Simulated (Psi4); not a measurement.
**SF6: single-point calculation**

SF6, SMILES FS(F)(F)(F)(F)F, computed with HF/aug-cc-pVDZ, RHF (Psi4 1.11).

The geometry comes from this level: GFN2-xTB.

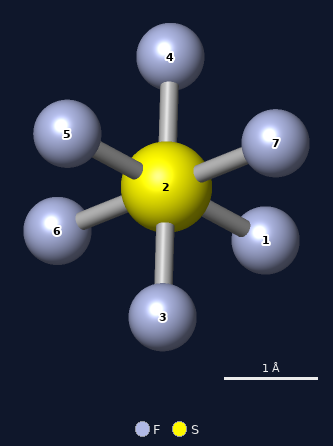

The input geometry (ball-and-stick view, seen on its broad side; atoms are numbered from 1 in the order of the input).

### Results in brief

```tsv
quantity	value
outcome	converged
total energy	−994.077220 hartree
basis functions	165
HOMO	−18.52 eV
LUMO	1.78 eV
dipole moment	0.00 D
hardware	1 thread of AMD EPYC (Zen 3), 16 GiB of memory available, shared host
wall time	5.4 s
peak memory	0.43 GiB
```

### The input (input.dat)
```
memory 1600 mb

molecule {
  F     -0.575340    -1.329720     0.656500
  S     -0.000020     0.000060     0.000020
  F      1.183370     0.012840     1.061880
  F     -1.182600    -0.012690    -1.062560
  F      0.574230     1.329720    -0.655870
  F     -0.892920     0.873020     0.984420
  F      0.893280    -0.873220    -0.984390
  units angstrom
  symmetry c1
}

set basis aug-cc-pVDZ
set reference rhf
set scf_type df
set basis_guess true

energy_value, wavefunction = energy('scf', return_wfn=True)
print_variables()
```

Command:
```bash
psi4 -n 1 input.dat output.dat
```

### Log
```
Psi4 1.11 release

  //>>>>>>>>>>>>>>>>>>>>>>>>>>>>>>>>>>>//
  //      Guess SCF, pcseg-0 Basis     //
  //<<<<<<<<<<<<<<<<<<<<<<<<<<<<<<<<<<<//

   => Loading Basis Set <=

    Name: PCSEG-0
    Role: ORBITAL
    Keyword: BASIS

         ---------------------------------------------------------
                           SCF Castup computation
         ---------------------------------------------------------
                                   SCF
                              RHF Reference
                        1 Threads,   1525 MiB Core
         ---------------------------------------------------------

  ==> Geometry <==

    Molecular point group: c1
    Full point group: C1

    Geometry (in Angstrom), charge = 0, multiplicity = 1:

       Center              X                  Y                   Z               Mass
    ------------   -----------------  -----------------  -----------------  -----------------
         F           -0.575338222328    -1.329726634609     0.656498222328    18.998403162730
         S           -0.000018222328     0.000053365391     0.000018222328    31.972071174400
         F            1.183371777672     0.012833365391     1.061878222328    18.998403162730
         F           -1.182598222328    -0.012696634609    -1.062561777672    18.998403162730
         F            0.574231777672     1.329713365391    -0.655871777672    18.998403162730
         F           -0.892918222328     0.873013365391     0.984418222328    18.998403162730
         F            0.893281777672    -0.873226634609    -0.984391777672    18.998403162730

  Running in c1 symmetry.

  Rotational constants: A =      0.08776  B =      0.08771  C =      0.08770 [cm^-1]
  Rotational constants: A =   2631.02764  B =   2629.58703  C =   2629.19273 [MHz]
  Nuclear repulsion =  556.672420683205132

  Charge       = 0
  Multiplicity = 1
  Electrons    = 70
  Nalpha       = 35
  Nbeta        = 35

  ==> Algorithm <==

  SCF Algorithm Type is DF.
  DIIS enabled.
  MOM disabled.
  Fractional occupation disabled.
  Guess Type is SAD.
  Energy threshold   = 1.00e-06
  Density threshold  = 1.00e-06
  Integral threshold = 1.00e-12

  ==> Primary Basis <==

  Basis Set: PCSEG-0
    Blend: PCSEG-0
    Number of shells: 37
    Number of basis functions: 67
    Number of Cartesian functions: 67
    Spherical Harmonics?: true
    Max angular momentum: 1

   => Loading Basis Set <=

    Name: (PCSEG-0 AUX)
    Role: JKFIT
    Keyword: DF_BASIS_SCF

  ==> Integral Setup <==

  DFHelper Memory: AOs need 0.022 GiB; user supplied 1.118 GiB.
  SCF_SUBTYPE=INCORE selected. In-core MEM_DF algorithm will be used.
  Using in-core AOs.

  ==> MemDFJK: Density-Fitted J/K Matrices <==

    J tasked:                   Yes
    K tasked:                   Yes
    wK tasked:                   No
    Memory [MiB]:              1144
    Algorithm:                 Core
    Schwarz Cutoff:           1E-12
    Mask sparsity (%):       6.4157
    Fitting Condition:        1E-10

   => Auxiliary Basis Set <=

  Basis Set: (PCSEG-0 AUX)
    Blend: DEF2-UNIVERSAL-JKFIT
    Number of shells: 188
    Number of basis functions: 590
    Number of Cartesian functions: 713
    Spherical Harmonics?: true
    Max angular momentum: 4

  Minimum eigenvalue in the overlap matrix is 9.1576227351E-03.
  Reciprocal condition number of the overlap matrix is 2.6990882033E-03.
    Using symmetric orthogonalization.

  ==> Pre-Iterations <==

  SCF Guess: Superposition of Atomic Densities via on-the-fly atomic UHF (no occupation information).

   -------------------------
    Irrep   Nso     Nmo
   -------------------------
     A         67      67
   -------------------------
    Total      67      67
   -------------------------

  ==> Iterations <==

                           Total Energy        Delta E     RMS |[F,P]|

   @DF-RHF iter SAD:  -991.79801275832006   -9.91798e+02   0.00000e+00
   @DF-RHF iter   1:  -991.17350155107329    6.24511e-01   1.15701e-02 DIIS/ADIIS
   @DF-RHF iter   2:  -991.43102321822823   -2.57522e-01   6.60158e-03 DIIS/ADIIS
   @DF-RHF iter   3:  -991.49138135226224   -6.03581e-02   7.55203e-04 DIIS/ADIIS
   @DF-RHF iter   4:  -991.49286694883779   -1.48560e-03   1.84231e-04 DIIS/ADIIS
   @DF-RHF iter   5:  -991.49299454853985   -1.27600e-04   2.61555e-05 DIIS
   @DF-RHF iter   6:  -991.49299737796071   -2.82942e-06   3.76332e-06 DIIS
   @DF-RHF iter   7:  -991.49299743949246   -6.15318e-08   4.81895e-07 DIIS
  Energy and wave function converged.

  ==> Post-Iterations <==

    Orbital Energies [Eh]
    ---------------------

    Doubly Occupied:

       1A    -92.494392     2A    -26.414469     3A    -26.414219
       4A    -26.414109     5A    -26.414094     6A    -26.413914
       7A    -26.413828     8A     -9.400355     9A     -7.218230
      10A     -7.218222    11A     -7.218220    12A     -1.886418
      13A     -1.743401    14A     -1.743232    15A     -1.743067
      16A     -1.677296    17A     -1.677184    18A     -1.139908
      19A     -0.941212    20A     -0.941203    21A     -0.941139
      22A     -0.831701    23A     -0.831628    24A     -0.831554
      25A     -0.755870    26A     -0.755748    27A     -0.755736
      28A     -0.738155    29A     -0.738144    30A     -0.738061
      31A     -0.711486    32A     -0.711482    33A     -0.711442
      34A     -0.705308    35A     -0.705200

    Virtual:

      36A      0.039005    37A      0.229549    38A      0.229972
      39A      0.230089    40A      0.571690    41A      0.933891
      42A      0.933951    43A      0.934323    44A      1.566250
      45A      1.566322    46A      1.787914    47A      1.788017
      48A      1.788034    49A      1.804510    50A      1.804732
      51A      1.804770    52A      1.993822    53A      2.088564
      54A      2.088816    55A      2.089042    56A      2.214295
      57A      2.214419    58A      2.302821    59A      2.302898
      60A      2.302905    61A      2.457022    62A      2.457304
      63A      2.457482    64A      2.881652    65A      2.881864
      66A      2.881903    67A      3.180414

    Final Occupation by Irrep:
              A
    DOCC [    35 ]
    NA   [    35 ]
    NB   [    35 ]

  @DF-RHF Final Energy:  -991.49299743949246

   => Energetics <=

    Nuclear Repulsion Energy =            556.6724206832051323
    One-Electron Energy =               -2482.3516106633296658
    Two-Electron Energy =                 934.1861925406321916
    Total Energy =                       -991.4929974394924557

Computation Completed

  //>>>>>>>>>>>>>>>>>>>>>>>>>>>>>>>>>>>//
  //                SCF                //
  //<<<<<<<<<<<<<<<<<<<<<<<<<<<<<<<<<<<//

   => Loading Basis Set <=

    Name: AUG-CC-PVDZ
    Role: ORBITAL
    Keyword: BASIS

         ---------------------------------------------------------
                                   SCF
                              RHF Reference
                        1 Threads,   1525 MiB Core
         ---------------------------------------------------------

  ==> Geometry <==

    Molecular point group: c1
    Full point group: C1

    Geometry (in Angstrom), charge = 0, multiplicity = 1:

       Center              X                  Y                   Z               Mass
    ------------   -----------------  -----------------  -----------------  -----------------
         F           -0.575338222328    -1.329726634609     0.656498222328    18.998403162730
         S           -0.000018222328     0.000053365391     0.000018222328    31.972071174400
         F            1.183371777672     0.012833365391     1.061878222328    18.998403162730
         F           -1.182598222328    -0.012696634609    -1.062561777672    18.998403162730
         F            0.574231777672     1.329713365391    -0.655871777672    18.998403162730
         F           -0.892918222328     0.873013365391     0.984418222328    18.998403162730
         F            0.893281777672    -0.873226634609    -0.984391777672    18.998403162730

  Running in c1 symmetry.

  Rotational constants: A =      0.08776  B =      0.08771  C =      0.08770 [cm^-1]
  Rotational constants: A =   2631.02764  B =   2629.58703  C =   2629.19273 [MHz]
  Nuclear repulsion =  556.672420683205132

  Charge       = 0
  Multiplicity = 1
  Electrons    = 70
  Nalpha       = 35
  Nbeta        = 35

  ==> Algorithm <==

  SCF Algorithm Type is DF.
  DIIS enabled.
  MOM disabled.
  Fractional occupation disabled.
  Guess Type is SAD.
  Energy threshold   = 1.00e-06
  Density threshold  = 1.00e-06
  Integral threshold = 1.00e-12

  ==> Primary Basis <==

  Basis Set: AUG-CC-PVDZ
    Blend: AUG-CC-PVDZ
    Number of shells: 65
    Number of basis functions: 165
    Number of Cartesian functions: 179
    Spherical Harmonics?: true
    Max angular momentum: 2

   => Loading Basis Set <=

    Name: (AUG-CC-PVDZ AUX)
    Role: JKFIT
    Keyword: DF_BASIS_SCF

  Computing basis projection from PCSEG-0 to AUG-CC-PVDZ

  ==> Integral Setup <==

  DFHelper Memory: AOs need 0.138 GiB; user supplied 1.118 GiB.
  SCF_SUBTYPE=INCORE selected. In-core MEM_DF algorithm will be used.
  Using in-core AOs.

  ==> MemDFJK: Density-Fitted J/K Matrices <==

    J tasked:                   Yes
    K tasked:                   Yes
    wK tasked:                   No
    Memory [MiB]:              1144
    Algorithm:                 Core
    Schwarz Cutoff:           1E-12
    Mask sparsity (%):       0.0955
    Fitting Condition:        1E-10

   => Auxiliary Basis Set <=

  Basis Set: (AUG-CC-PVDZ AUX)
    Blend: AUG-CC-PVDZ-JKFIT
    Number of shells: 208
    Number of basis functions: 644
    Number of Cartesian functions: 756
    Spherical Harmonics?: true
    Max angular momentum: 3

  Minimum eigenvalue in the overlap matrix is 1.4220505752E-03.
  Reciprocal condition number of the overlap matrix is 1.6588337047E-04.
    Using symmetric orthogonalization.

  ==> Pre-Iterations <==

  SCF Guess: Orbitals guess was supplied from a previous computation.

   -------------------------
    Irrep   Nso     Nmo
   -------------------------
     A        165     165
   -------------------------
    Total     165     165
   -------------------------

  ==> Iterations <==

                           Total Energy        Delta E     RMS |[F,P]|

   @DF-RHF iter   0:  -993.53004227270924   -9.93530e+02   7.96489e-03
   @DF-RHF iter   1:  -994.03354223541521   -5.03500e-01   1.83573e-03 DIIS/ADIIS
   @DF-RHF iter   2:  -994.07011229064233   -3.65701e-02   8.76629e-04 DIIS/ADIIS
   @DF-RHF iter   3:  -994.07678414273778   -6.67185e-03   1.64054e-04 DIIS/ADIIS
   @DF-RHF iter   4:  -994.07716567267198   -3.81530e-04   7.00345e-05 DIIS
   @DF-RHF iter   5:  -994.07721843989680   -5.27672e-05   8.87678e-06 DIIS
   @DF-RHF iter   6:  -994.07722035541406   -1.91552e-06   9.62190e-07 DIIS
   @DF-RHF iter   7:  -994.07722037775443   -2.23404e-08   1.52319e-07 DIIS
  Energy and wave function converged.

  ==> Post-Iterations <==

    Orbital Energies [Eh]
    ---------------------

    Doubly Occupied:

       1A    -92.499141     2A    -26.397246     3A    -26.397226
       4A    -26.397195     5A    -26.397167     6A    -26.397103
       7A    -26.397080     8A     -9.426610     9A     -7.115483
      10A     -7.115478    11A     -7.115477    12A     -1.827088
      13A     -1.706263    14A     -1.706128    15A     -1.705979
      16A     -1.656422    17A     -1.656324    18A     -1.106472
      19A     -0.916697    20A     -0.916684    21A     -0.916593
      22A     -0.820658    23A     -0.820579    24A     -0.820512
      25A     -0.725465    26A     -0.725356    27A     -0.725336
      28A     -0.724065    29A     -0.723951    30A     -0.711372
      31A     -0.711364    32A     -0.711278    33A     -0.680681
      34A     -0.680676    35A     -0.680641

    Virtual:

      36A      0.065345    37A      0.089191    38A      0.089198
      39A      0.089207    40A      0.137298    41A      0.195908
      42A      0.195930    43A      0.240842    44A      0.240856
      45A      0.240865    46A      0.259897    47A      0.260075
      48A      0.260124    49A      0.326533    50A      0.326536
      51A      0.326539    52A      0.338809    53A      0.338822
      54A      0.338863    55A      0.375610    56A      0.375939
      57A      0.375987    58A      0.391141    59A      0.399142
      60A      0.399143    61A      0.399146    62A      0.448946
      63A      0.502335    64A      0.502342    65A      0.572591
      66A      0.572623    67A      0.572823    68A      0.583111
      69A      0.583181    70A      0.583267    71A      0.925904
      72A      0.925995    73A      0.926038    74A      0.938163
      75A      0.938222    76A      0.938388    77A      0.951271
      78A      0.956099    79A      0.956116    80A      1.143258
      81A      1.143346    82A      1.143445    83A      1.199241
      84A      1.199544    85A      1.205343    86A      1.407449
      87A      1.407867    88A      1.408267    89A      1.466640
      90A      1.466721    91A      1.544474    92A      1.544567
      93A      1.544579    94A      1.545651    95A      1.545733
      96A      1.545777    97A      1.568482    98A      1.568485
      99A      1.568512   100A      1.588185   101A      1.588221
     102A      1.683996   103A      1.684071   104A      1.684146
     105A      1.699339   106A      1.722979   107A      1.723163
     108A      1.723192   109A      1.820694   110A      1.820850
     111A      1.855982   112A      1.911892   113A      1.912472
     114A      1.912787   115A      2.051020   116A      2.051372
     117A      2.051940   118A      2.169481   119A      2.169779
     120A      2.169803   121A      2.216482   122A      2.323349
     123A      2.324135   124A      2.324448   125A      2.599576
     126A      2.599915   127A      2.600459   128A      2.762551
     129A      2.762554   130A      3.436366   131A      3.436979
     132A      3.437334   133A      3.825155   134A      3.825374
     135A      4.429115   136A      4.606125   137A      4.792143
     138A      4.792279   139A      4.792449   140A      4.858929
     141A      4.859048   142A      4.859078   143A      4.911090
     144A      4.911098   145A      4.913895   146A      4.913932
     147A      4.914063   148A      4.927415   149A      4.933200
     150A      4.933475   151A      4.933853   152A      4.954750
     153A      4.954866   154A      5.075661   155A      5.128538
     156A      5.128673   157A      5.128716   158A      5.227871
     159A      5.228022   160A      5.235020   161A      5.235029
     162A      5.235037   163A      5.235433   164A      5.235509
     165A      5.235638

    Final Occupation by Irrep:
              A
    DOCC [    35 ]
    NA   [    35 ]
    NB   [    35 ]

  @DF-RHF Final Energy:  -994.07722037775443

   => Energetics <=

    Nuclear Repulsion Energy =            556.6724206832051323
    One-Electron Energy =               -2489.4356947452401982
    Two-Electron Energy =                 938.6860536842807505
    Total Energy =                       -994.0772203777544291

Computation Completed

Properties will be evaluated at   0.000000,   0.000000,   0.000000 [a0]

Properties computed using the SCF density matrix

 Multipole Moments:

 ------------------------------------------------------------------------------------
     Multipole            Electronic (a.u.)      Nuclear  (a.u.)        Total (a.u.)
 ------------------------------------------------------------------------------------

 L = 1.  Multiply by 2.5417464519 to convert [e a0] to [Debye]
 Dipole X            :         -0.0001293           -0.0000294           -0.0001587
 Dipole Y            :          0.0009865            0.0000861            0.0010726
 Dipole Z            :         -0.0000391            0.0000294           -0.0000097
 Magnitude           :                                                    0.0010844

 ------------------------------------------------------------------------------------

	total time  =          4 seconds =       0.07 minutes

  Variable Map:
  ----------------------------------------------------------------------------
  "CURRENT ENERGY"           =>    -994.077220377754
  "CURRENT REFERENCE ENERGY" =>    -994.077220377754
  "DD SOLVATION ENERGY"      =>       0.000000000000
  "HF KINETIC ENERGY"        =>     992.752025029207
  "HF POTENTIAL ENERGY"      =>   -1986.829245406961
  "HF TOTAL ENERGY"          =>    -994.077220377754
  "HF VIRIAL RATIO"          =>       2.001334870456
  "NUCLEAR REPULSION ENERGY" =>     556.672420683205
  "ONE-ELECTRON ENERGY"      =>   -2489.435694745240
  "PCM POLARIZATION ENERGY"  =>       0.000000000000
  "PE ENERGY"                =>       0.000000000000
  "SCF ITERATION ENERGY"     =>    -994.077220377754
  "SCF ITERATIONS"           =>       7.000000000000
  "SCF TOTAL ENERGY"         =>    -994.077220377754
  "TWO-ELECTRON ENERGY"      =>     938.686053684281

  Array Variable Map:
  ----------------------------------------------------------------------------
  "CURRENT DIPOLE"           =>      -0.000158743724 ... -0.000009660115 1 by 3
  "SCF DIPOLE"               =>      -0.000158743724 ... -0.000009660115 1 by 3
  "SCF TOTAL ENERGIES"       =>    -993.530042272709 ... -994.077220377754 1 by 8

    Psi4 run time: 0:00:04.18
```

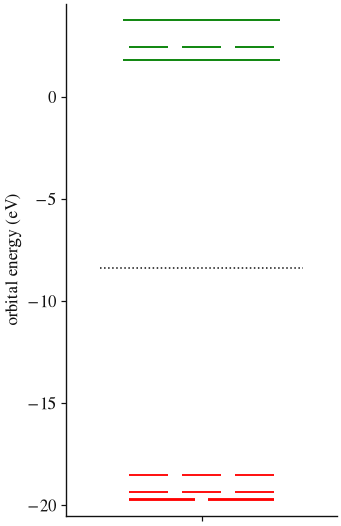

Orbital energies near the frontier; the dotted line parts filled from empty levels, and levels within 0.02 eV of each other stand side by side. Highest filled −18.52 eV, lowest empty 1.78 eV, 20.30 eV apart.
